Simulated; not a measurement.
# The alpha-Ga2Se3 ferroelectric layer monolayer under a gate

Aim: charge, voltage and capacitance of the alpha-Ga2Se3 ferroelectric layer monolayer in a field-effect set-up.

Method: plane-wave DFT, PBE-D3(BJ), built-in PAW.

### 1. The starting structure

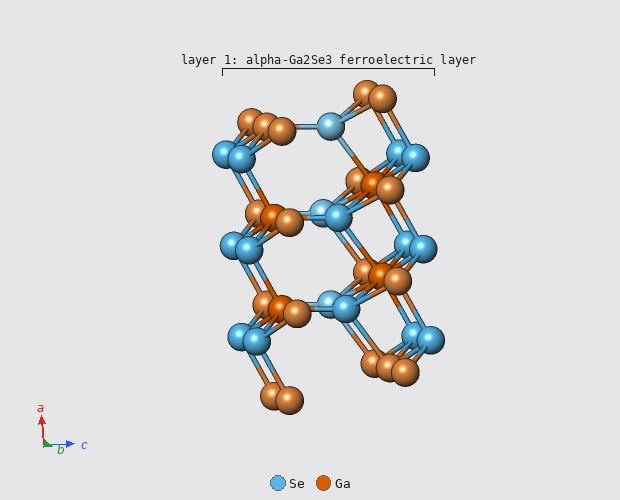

Start, viewed from the side, with the c axis across the page; selenium blue, gallium orange. 2×1×1 cells are drawn. Some periodic images of atoms are drawn too.

The cell holds 5 atoms: 3 Se and 2 Ga. Cell: a = 3.840 Å, b = 3.840 Å, c = 44.170 Å, α = 90.0°, β = 90.0°, γ = 120.0°. Vacuum lies along c.

### 2. Relaxing the slab

The starting cell is a guess, so the in-plane lattice and the atoms are relaxed first, with the slab cut off from its images along the normal.

The input, input.yaml:

```yaml
crystal:
  lattice:
    - [3.84, 0.0, 0.0]
    - [-1.92, 3.3255375505, 0.0]
    - [0.0, 0.0, 44.1701484463]
  atoms:
    - { symbol: Se, position: [0.0, 0.0, 0.425626824] }
    - { symbol: Ga, position: [0.3333333333, 0.6666666667, 0.4536891258] }
    - { symbol: Se, position: [0.3333333333, 0.6666666667, 0.5084772595] }
    - { symbol: Ga, position: [0.6666666667, 0.3333333333, 0.5460735201] }
    - { symbol: Se, position: [0.0, 0.0, 0.574373176] }
  periodic: [true, true, false]
kpoints:
  mp_grid: { grid: [12, 12, 1] }
hamiltonian:
  xc: pbe
  dispersion: d3bj
scf:
  occupations: { method: fermi_dirac, width: 0.05 }
  convergence: { dr2_threshold: 1.0e-09 }
relax:
  f_tol: 0.004
  max_steps: 90
  cell: {}
output:
  write_potential: true
  write_density: true
  volumetric_format: npy
```

On the command line:

```console
dft run input.yaml --threads 4 --pin off --max-ram 16384MiB --backend cpu --events-out ev --progress --plain --runs-dir out
```

Numbers of over 12 decimals in the logs are rounded to 6 here.

Log:

```text
Warning: relax.cell: scf.convergence.dr2_threshold = 1e-9 eV is looser than the 1.82103044212e-10 eV advised for a relaxation that steers and ends on the stress (1e-10 eV for each atom of the cell: 5, times the square of relax.cell.stress_2d_tol = 0.05 N/m over 16.6 Å (the atoms' height at the walk's start and 5 Å past either face), 3.017e-2 GPa, over a crystal's default 0.05). What an SCF threshold leaves in a stress goes as its square root, and in the free energy as the threshold itself, and one threshold admits the most on a small cell: [figures from the program's tests cut] Set scf.convergence.dr2_threshold to 1.82103044212e-10 eV or tighter. [rest of the remark cut]
Engine: dft, aarch64-unknown-linux-gnu
Pseudopotentials: kind: paw
Pseudopotential: Se, paw, valence charge 16, recommended cutoff 420 eV (normal), Se.paw
Pseudopotential: Ga, paw, valence charge 13, recommended cutoff 420 eV (normal), Ga.paw
Functional definition: PBE
  parameter kappa = 0.804
  parameter beta = 0.066725
  exchange = pbe_x(kappa = kappa, mu = beta*pi^2/3)
  correlation = pbe_c(beta = beta)
Crystal: 5 atoms, lattice volume = 564.056 Å³
Basis set: ecut = 420 eV, 10983 PW (Γ), exchange–correlation on 54×54×600 points (8 copies of the dense FFT grid, shifted against one another)
Bands: 45, of which v1, the nominal top of the filled ones, is band 37 counted from 1 (36 counted from 0)
Symmetry: 6 space group operations
Space group: P3m1 (ITA 156), of the structure as read, at distance tolerance 8.3e-5 Å
k-points: 19 of 144 (time reversal used)
Non-local potential: Se, projectors of the file, l = 0: 2, l = 1: 2, l = 2: 3, l = 3: 1
Non-local potential: Ga, projectors of the file, l = 0: 2, l = 1: 2, l = 2: 3, l = 3: 1
PAW form: soft (Blöchl's): semilocal exchange-correlation on the pseudo side does not see the compensation charge
PAW one-centre angular grid: Se, 590 points (default); XC on 64 Gauss nodes
PAW one-centre angular grid: Ga, 590 points (default); XC on 64 Gauss nodes
Initial density: superposition of atomic densities (neutral atoms: chi_scale 0, normalization atom), corrected by the library's trained network
Initial wavefunctions: pseudopotential atomic-orbital guess
Functional: x = pbe(κ = 0.804, μ = 0.219515), c = pbe(β = 0.066725)
SCF iter   1: F=—  HF=-23977.003235 eV  |F-HF|=—  |Δ(HF+E_count)|=         —  Δρ=1.31e-3  dr2=1.71e-1  ethr=1.77e-3  ⟨swp⟩=11.4  Hψ=4167  notcnv=0  defer=19
preconditioner: auto → Resta (q_TF=auto, 1.945 Å⁻¹)  ε∞=1.5  [insulator: Δε(μ)=1.099 eV  Ē_g=14.081 eV  σ=0.050 eV  W_gap=1.00  n_scr=68 (ndim 8)  ℏωp=10.4 eV  f_vac=0.770  D(μ)=0.00/eV (n_scr^D=0)  ε∞_Penn≈1.5  vacuum switching on, ρ_ref=1.4e-2 e/Å³]
SCF iter   2: F=—  HF=-23977.101275 eV  |F-HF|=—  |Δ(HF+E_count)|=   9.80e-2  Δρ=3.51e-3  dr2=1.61e0  ethr=2.31e-4  ⟨swp⟩=4.8  Hψ=1798  notcnv=0  defer=42  recentre
SCF iter   3: F=—  HF=-23976.983212 eV  |F-HF|=—  |Δ(HF+E_count)|=   1.18e-1  Δρ=4.76e-4  dr2=1.52e-2  ethr=2.31e-4  ⟨swp⟩=4.4  Hψ=1371  notcnv=0  defer=42
SCF iter   4: F=—  HF=-23976.982336 eV  |F-HF|=—  |Δ(HF+E_count)|=   8.76e-4  Δρ=2.61e-4  dr2=5.71e-4  ethr=2.05e-5  ⟨swp⟩=2.0  Hψ=1115  notcnv=0  defer=40
SCF iter   5: F=—  HF=-23976.982851 eV  |F-HF|=—  |Δ(HF+E_count)|=   5.15e-4  Δρ=1.36e-4  dr2=2.59e-4  ethr=7.71e-7  ⟨swp⟩=3.1  Hψ=1708  notcnv=0  defer=40
SCF iter   6: F=—  HF=-23976.982984 eV  |F-HF|=—  |Δ(HF+E_count)|=   1.33e-4  Δρ=1.34e-4  dr2=1.52e-4  ethr=3.50e-7  ⟨swp⟩=2.6  Hψ=1385  notcnv=0  defer=40
SCF iter   7: F=—  HF=-23976.982948 eV  |F-HF|=—  |Δ(HF+E_count)|=   3.65e-5  Δρ=6.72e-5  dr2=8.17e-5  ethr=2.05e-7  ⟨swp⟩=2.2  Hψ=1236  notcnv=0  defer=40
SCF iter   8: F=—  HF=-23976.982952 eV  |F-HF|=—  |Δ(HF+E_count)|=   4.11e-6  Δρ=2.62e-5  dr2=1.02e-5  ethr=1.10e-7  ⟨swp⟩=2.0  Hψ=1171  notcnv=0  defer=40
SCF iter   9: F=—  HF=-23976.982947 eV  |F-HF|=—  |Δ(HF+E_count)|=   4.57e-6  Δρ=9.70e-6  dr2=1.10e-6  ethr=1.38e-8  ⟨swp⟩=2.3  Hψ=1299  notcnv=0  defer=40
SCF iter  10: F=—  HF=-23976.982929 eV  |F-HF|=—  |Δ(HF+E_count)|=   1.82e-5  Δρ=2.08e-6  dr2=6.91e-8  ethr=1.48e-9  ⟨swp⟩=2.8  Hψ=1558  notcnv=0  defer=41
SCF iter  11: F=—  HF=-23976.982929 eV  |F-HF|=—  |Δ(HF+E_count)|=   4.58e-9  Δρ=8.66e-7  dr2=3.23e-8  ethr=9.34e-11  ⟨swp⟩=2.8  Hψ=1336  notcnv=0  defer=41
SCF iter  12: F=—  HF=-23976.982929 eV  |F-HF|=—  |Δ(HF+E_count)|=   6.38e-9  Δρ=3.79e-7  dr2=6.80e-9  ethr=4.37e-11  ⟨swp⟩=2.2  Hψ=995  notcnv=0  defer=41
SCF iter  13: F=-23976.982929 eV  HF=-23976.982929 eV  |F-HF|=1.83e-9  |Δ(HF+E_count)|=  7.24e-10  Δρ=1.71e-7  dr2=1.82e-10  ethr=1.35e-12  ⟨swp⟩=8.3  Hψ=5755  notcnv=0
SCF 1 converged in 13 iterations: F = -23976.982929 eV  dr2 = 1.82e-10
  greatest PAW one-centre occupation: 1.000 electrons in one spin orbital (limit 2), on the Se atom at site 4 (counted from 0), in its partial waves of l = 2
relax step   1: F+E_penalty+E_count = -23976.98292912 eV  Δ(F+E_penalty+E_count) = +0.000e0 eV  max|allowed force component| = 7.779e-1 eV/Å  Δτ_max = 0.0000 Å  P = -2.502 N/m  Ω = 564.056 Å³  fix = [c, alpha, beta]  reactions: c -0.000 N/m  (13 SCF iters, accepted)
Crystal: 5 atoms, lattice volume = 558.676 Å³
Basis set: ecut = 420 eV, 10899 PW (Γ), exchange–correlation on 54×54×600 points (8 copies of the dense FFT grid, shifted against one another)
Initial density: handed on by an earlier stage of this run
Initial wavefunctions: those handed on with the density
iter 1 solved again at ethr=2.38e-4 eV; its pass at ethr=3.10e-3 eV (dr2=1.76e-1 eV) is discarded
SCF iter   1: F=—  HF=-23977.088744 eV  |F-HF|=—  |Δ(HF+E_count)|=         —  Δρ=5.30e-3  dr2=1.78e-1  ethr=2.38e-4  ⟨swp⟩=3.6  Hψ=4349  notcnv=0
preconditioner: auto → Resta (q_TF=auto, 1.948 Å⁻¹)  ε∞=1.5  [insulator: Δε(μ)=1.075 eV  Ē_g=14.338 eV  σ=0.050 eV  W_gap=1.00  n_scr=68 (ndim 8)  ℏωp=10.4 eV  f_vac=0.778  D(μ)=0.00/eV (n_scr^D=0)  ε∞_Penn≈1.5  vacuum switching on, ρ_ref=1.5e-2 e/Å³]
SCF iter   2: F=—  HF=-23977.153916 eV  |F-HF|=—  |Δ(HF+E_count)|=   6.52e-2  Δρ=3.81e-3  dr2=1.11e0  ethr=2.38e-4  ⟨swp⟩=5.1  Hψ=2374  notcnv=0  defer=48  recentre
preconditioner: auto → LDOS  [insulator: Δε(μ)=0.327 eV  Ē_g=14.097 eV  σ=0.050 eV  W_gap=0.86  n_scr=68 (ndim 8)  ℏωp=10.4 eV  f_vac=0.778  D(μ)=0.07/eV (n_scr^D=2)  ε∞_Penn≈1.5  β→1.0]
SCF iter   3: F=—  HF=-23977.078493 eV  |F-HF|=—  |Δ(HF+E_count)|=   7.54e-2  Δρ=3.84e-3  dr2=9.42e-2  ethr=2.38e-4  ⟨swp⟩=5.2  Hψ=1481  notcnv=0  defer=55
SCF iter   4: F=—  HF=-23977.070131 eV  |F-HF|=—  |Δ(HF+E_count)|=   8.36e-3  Δρ=1.30e-3  dr2=5.01e-3  ethr=1.27e-4  ⟨swp⟩=3.5  Hψ=1418  notcnv=0  defer=51
[...]
SCF iter   3: F=—  HF=-23977.089839 eV  |F-HF|=—  |Δ(HF+E_count)|=   6.48e-3  Δρ=1.15e-3  dr2=9.60e-3  ethr=2.46e-5  ⟨swp⟩=3.5  Hψ=1277  notcnv=0  defer=44
SCF iter   4: F=—  HF=-23977.088984 eV  |F-HF|=—  |Δ(HF+E_count)|=   8.55e-4  Δρ=6.76e-4  dr2=1.15e-3  ethr=1.30e-5  ⟨swp⟩=2.3  Hψ=971  notcnv=0  defer=42
SCF iter   5: F=—  HF=-23977.088965 eV  |F-HF|=—  |Δ(HF+E_count)|=   1.91e-5  Δρ=9.99e-5  dr2=4.80e-5  ethr=1.55e-6  ⟨swp⟩=2.9  Hψ=1358  notcnv=0  defer=42
SCF iter   6: F=—  HF=-23977.088980 eV  |F-HF|=—  |Δ(HF+E_count)|=   1.58e-5  Δρ=3.77e-5  dr2=7.34e-6  ethr=6.48e-8  ⟨swp⟩=2.4  Hψ=1488  notcnv=0  defer=42
SCF iter   7: F=—  HF=-23977.088981 eV  |F-HF|=—  |Δ(HF+E_count)|=   7.89e-7  Δρ=1.31e-5  dr2=6.43e-7  ethr=9.92e-9  ⟨swp⟩=2.8  Hψ=1603  notcnv=0  defer=42
SCF iter   8: F=—  HF=-23977.088962 eV  |F-HF|=—  |Δ(HF+E_count)|=   1.89e-5  Δρ=5.62e-6  dr2=1.12e-7  ethr=8.68e-10  ⟨swp⟩=2.8  Hψ=1448  notcnv=0  defer=43
SCF iter   9: F=—  HF=-23977.088962 eV  |F-HF|=—  |Δ(HF+E_count)|=   2.32e-8  Δρ=1.45e-6  dr2=9.65e-9  ethr=1.51e-10  ⟨swp⟩=2.8  Hψ=1403  notcnv=0  defer=43
SCF iter  10: F=-23977.088962 eV  HF=-23977.088962 eV  |F-HF|=1.34e-9  |Δ(HF+E_count)|=   4.51e-9  Δρ=3.70e-7  dr2=4.41e-10  ethr=1.35e-12  ⟨swp⟩=8.9  Hψ=6435  notcnv=0
SCF 3 converged in 10 iterations: F = -23977.088962 eV  dr2 = 4.41e-10
relax step   3: F+E_penalty+E_count = -23977.08896233 eV  Δ(F+E_penalty+E_count) = -1.941e-2 eV  max|allowed force component| = 1.443e-1 eV/Å  Δτ_max = 0.0608 Å  P = -0.343 N/m  Ω = 552.924 Å³  energy of the carried Pulay correction = +3.997e-4 eV  fix = [c, alpha, beta]  reactions: c -0.000 N/m  (10 SCF iters, accepted)
[...]
relax step   4: F+E_penalty+E_count = -23977.09065189 eV  Δ(F+E_penalty+E_count) = -1.690e-3 eV  max|allowed force component| = 5.495e-2 eV/Å  Δτ_max = 0.0052 Å  P = -0.132 N/m  Ω = 550.812 Å³  energy of the carried Pulay correction = +4.764e-4 eV  fix = [c, alpha, beta]  reactions: c -0.000 N/m  (9 SCF iters, accepted)
[...]
relax step   5: F+E_penalty+E_count = -23977.09097054 eV  Δ(F+E_penalty+E_count) = -3.186e-4 eV  max|allowed force component| = 2.247e-3 eV/Å  Δτ_max = 0.0038 Å  P = -0.011 N/m  Ω = 549.864 Å³  energy of the carried Pulay correction = +5.109e-4 eV  fix = [c, alpha, beta]  reactions: c -0.000 N/m  (8 SCF iters, accepted)
Initial wavefunctions: pseudopotential atomic-orbital guess (no wavefunctions were taken with the density)
iter 1 solved again at ethr=6.11e-7 eV; its pass at ethr=3.10e-3 eV (dr2=4.52e-4 eV) is discarded
SCF iter   1: F=—  HF=-23977.090419 eV  |F-HF|=—  |Δ(HF+E_count)|=         —  Δρ=1.16e-5  dr2=2.34e-7  ethr=6.11e-7  ⟨swp⟩=4.9  Hψ=7363  notcnv=0
eigensolver tolerance schedule: the retry pair's looser diagonalisation over-reported the residual by 1931.71 of it (diagonalisation noise at 0.62 of the residual, at the tolerance the schedule requests for it); recorded, not acted on — ethr = c·dr2/N_el stays at c = 1.0e-1
preconditioner: auto → Resta (q_TF=auto, 1.953 Å⁻¹)  ε∞=1.5  [insulator: Δε(μ)=1.041 eV  Ē_g=14.271 eV  σ=0.050 eV  W_gap=1.00  n_scr=56 (ndim 8)  ℏωp=10.5 eV  f_vac=0.774  D(μ)=0.00/eV (n_scr^D=0)  ε∞_Penn≈1.5  vacuum switching on, ρ_ref=1.5e-2 e/Å³]
SCF iter   2: F=—  HF=-23977.090416 eV  |F-HF|=—  |Δ(HF+E_count)|=   3.27e-6  Δρ=1.10e-5  dr2=3.01e-7  ethr=3.16e-10  ⟨swp⟩=4.3  Hψ=2549  notcnv=0
SCF iter   3: F=—  HF=-23977.090416 eV  |F-HF|=—  |Δ(HF+E_count)|=   8.27e-8  Δρ=2.48e-6  dr2=2.98e-7  ethr=3.16e-10  ⟨swp⟩=2.0  Hψ=1273  notcnv=0
SCF iter   4: F=—  HF=-23977.090416 eV  |F-HF|=—  |Δ(HF+E_count)|=   7.43e-8  Δρ=3.26e-6  dr2=1.25e-6  ethr=3.16e-10  ⟨swp⟩=3.6  Hψ=1404  notcnv=0  recentre
SCF iter   5: F=—  HF=-23977.090416 eV  |F-HF|=—  |Δ(HF+E_count)|=   1.01e-7  Δρ=1.17e-6  dr2=6.70e-8  ethr=3.16e-10  ⟨swp⟩=2.3  Hψ=1009  notcnv=0
SCF iter   6: F=—  HF=-23977.090416 eV  |F-HF|=—  |Δ(HF+E_count)|=   6.37e-9  Δρ=3.29e-7  dr2=3.66e-9  ethr=9.06e-11  ⟨swp⟩=1.9  Hψ=1058  notcnv=0
SCF iter   7: F=-23977.090416 eV  HF=-23977.090416 eV  |F-HF|=4.58e-10  |Δ(HF+E_count)|=  2.00e-10  Δρ=1.25e-7  dr2=7.61e-11  ethr=1.35e-12  ⟨swp⟩=11.2  Hψ=6758  notcnv=0
SCF 6 converged in 7 iterations: F = -23977.090416 eV  dr2 = 7.61e-11
relax step   6: F+E_penalty+E_count = -23977.09041605 eV  Δ(F+E_penalty+E_count) = +5.545e-4 eV  max|allowed force component| = 2.252e-3 eV/Å  Δτ_max = 0.0000 Å  P = -0.009 N/m  Ω = 549.864 Å³  fix = [c, alpha, beta]  reactions: c -0.000 N/m  stress off target by 8.75e-3 N/m on what of the cell is left free  SCF on the basis re-selected at this cell (its energy is not comparable with the rows above)  (7 SCF iters)
basis re-selected at this cell: Δ(F+E_penalty+E_count) = +5.545e-4 eV, ΔP = +0.002 N/m vs the last step (what re-selecting the basis moved, of the pressure what is left beyond the Pulay correction that the steps carried, after the strain that the cell walked since its last selection, with what the two solves' SCF thresholds leave and, on support functions, any second-order correction that the steps lacked; it is no m [...]
SCF converged after 7 iterations
Free energy (F): -23977.090416 eV
Harris-Foulkes:  -23977.090416 eV  (|F-HF|=4.58e-10)
Internal energy: -23977.090414 eV  (E = F + TS)
E sigma→0 (E₀):  -23977.090415 eV
Entropy (-TS):   -0.000002 eV (-0.000 meV/atom)
Fermi energy:    -4.854022 eV
--- Per-component energies (eV) ---
  E_band       = -2243.459047
  E_kinetic    = 586.316656
  E_local      = -339365.676970  (includes V_loc(G=0)·N_el)
  E_nonlocal   = -934.066144
  E_hartree    = 169026.144071
  E_xc         = -449.361292
  E_vxc        = -408.726321  (∫ρ·V_xc dr)
  E_paw        = -9716.197551  (= ΣΔE_a)
  E_vpaw       = -173.593498  (= ΣTr[D̂ρ^β])
  E_aug_tail   = -0.002021  (compensation charges beyond the density's cutoff)
  E_ewald      = 156877.042754
  E_disp       = -1.289918  (pairwise vdW)
  E_smearing   = -0.000002  (= −TS)
  E_closure    = 0.000000  (closes the sum)
  Σ components = -23977.090416   (vs F -23977.090416, Δ=0.00e0)
--- Forces (eV/Å), atoms counted from 1 ---
  atom   1  Se     0.00000000    -0.00000000    -0.00112567
  atom   2  Ga     0.00000000     0.00000000     0.00039726
  atom   3  Se    -0.00000000    -0.00000000     0.00225244
  atom   4  Ga     0.00000000     0.00000000    -0.00207007
  atom   5  Se     0.00000000     0.00000000     0.00054737
  max |Σ_I F_I| component: 1.33e-6 eV/Å
--- 2D stress c σ (N/m, compression-positive) ---
       -0.008754      -0.000000      -0.000000
       -0.000000      -0.008754      -0.000000
       -0.000000      -0.000000      -0.000000
  P = ½ c Tr σ = -0.0088 N/m
--- Band table (eV; the first three rows and the last of 19) ---
  k-point 0: bands = [... 33 lower, -5.7664, -5.7664, -5.6291, -5.6291, -4.3844, -3.3758, -1.7056, -1.0227, ... 4 higher]
  k-point 1: bands = [... 33 lower, -6.3990, -6.0724, -5.8467, -5.4713, -3.9346, -2.9691, -1.4289, -1.2405, ... 4 higher]
  k-point 2: bands = [... 33 lower, -6.7698, -6.5037, -6.3440, -5.4258, -3.4384, -2.6917, -1.7036, -0.8527, ... 4 higher]
  k-point 18: bands = [... 33 lower, -8.2739, -7.9020, -7.4739, -5.9686, -3.4721, -2.9219, -1.2953, -0.4149, ... 4 higher]
  the weakly bound empty levels are not read free of the cell's end (no_gap_told)
--- Relaxed structure (5 steps of the walk, 5 accepted, 1 SCFs on fresh bases) ---
  F+E_penalty+E_count = -23977.09041605 eV   max|allowed force component| = 2.252e-3 eV/Å   (the final SCF, on the basis selected at the relaxed cell)
  cell:  # Å, volume = 549.8645 Å³
    - [3.791387, 0.0, 0]
    - [-1.895693, 3.283437, 0]
    - [0, 0, 44.1701484463]
  atoms:
    - { symbol: Se, position: [-1.0057307056529377e-17, -3.3306690739077814e-17, 0.428845] }
    - { symbol: Ga, position: [0.333333, 0.666667, 0.454971] }
    - { symbol: Se, position: [0.333333, 0.666667, 0.507990] }
    - { symbol: Ga, position: [0.666667, 0.333333, 0.544022] }
    - { symbol: Se, position: [-1.769615095615449e-17, -3.330669073907782e-17, 0.572411] }
```

The job ended after 84 s (4 threads of Arm Neoverse V1, shared host; peak memory 1.1 GiB; 5.5 min of CPU time).

Relaxation path:

| step | energy less that of the first step (eV) | largest force component (eV/Å) | volume (Å³) |
| --- | --- | --- | --- |
| 1 | 0.0000 | 0.7779 | 564.06 |
| 2 | -0.0866 | 0.4446 | 558.68 |
| 3 | -0.1060 | 0.1443 | 552.92 |
| 4 | -0.1077 | 0.0549 | 550.81 |
| 5 | -0.1080 | 0.0022 | 549.86 |
| 6* | -0.1075 | 0.0023 | 549.86 |

Relaxation steps marked * repeat the geometry before them on a plane-wave basis chosen anew for their cell, so energy and pressure can jump there.

Forces are held to the 6 operations that the run works with; a distortion that breaks them can't arise in this run.

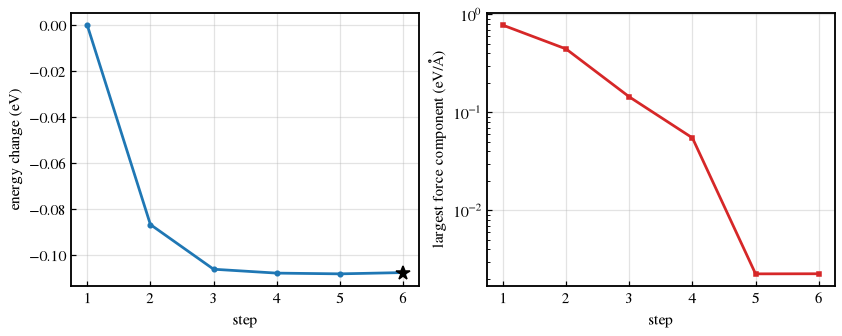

Energy and largest force along the relaxation. Stars mark steps on a basis chosen anew.

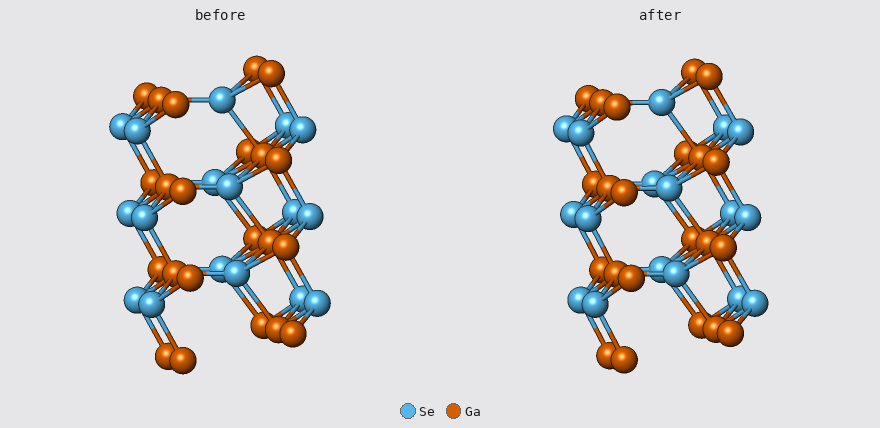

Before and after, at one scale.

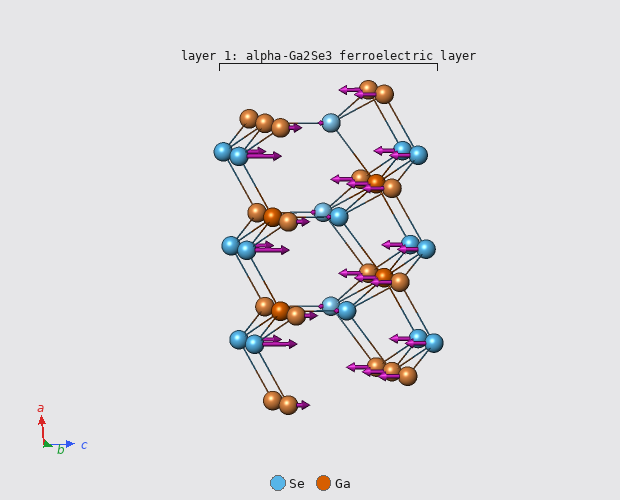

Displacements in the relaxation, exaggerated, measured against the changing cell; the longest in the cell stands for 0.14 Å. 2×1×1 cells are drawn. Some periodic images of atoms are drawn too.

| cell as run | before | after | change |
| --- | --- | --- | --- |
| a (Å) | 3.840 | 3.791 | -1.3 % |
| b (Å) | 3.840 | 3.791 | -1.3 % |

The atoms that moved most (Å, along periodic axes as changes of fractional coordinates times the final cell, across vacuum about the mean position):

| atom | dx | dy | dz | length |
| --- | --- | --- | --- | --- |
| Se1 | 0.000 | 0.000 | 0.142 | 0.142 |
| Ga4 | 0.000 | 0.000 | -0.091 | 0.091 |
| Se5 | 0.000 | 0.000 | -0.087 | 0.087 |
| Ga2 | 0.000 | 0.000 | 0.057 | 0.057 |
| Se3 | 0.000 | 0.000 | -0.022 | 0.022 |

The relaxed structure:

```xyz
5
Lattice="3.7914 0.0000 0.0000 -1.8957 3.2834 0.0000 0.0000 0.0000 44.1701" Properties=species:S:1:pos:R:3
Se    0.0000    0.0000   18.9422
Ga    0.0000    2.1890   20.0961
Se    0.0000    2.1890   22.4380
Ga    1.8957    1.0945   24.0295
Se    0.0000    0.0000   25.2835
```

The lattice constant a goes from 3.840 to 3.791 Å.

(Continued in part 2 of 4.)

[Logs are printed without paths, hosts, clocks, repeated set-up lines and the standing remarks that a program may print on its own settings, such as how far it seeks lower states.]

[Hosts, paths, dates, database ids (printed as entryN), source tags and the programs' standing remarks are cut or masked in the printed files.]

[Maps of the electrostatic potential energy from the program leave out the sawtooth potential of an applied field or a dipole correction, so their vacuum need not be flat; planar profiles and work functions include it.]
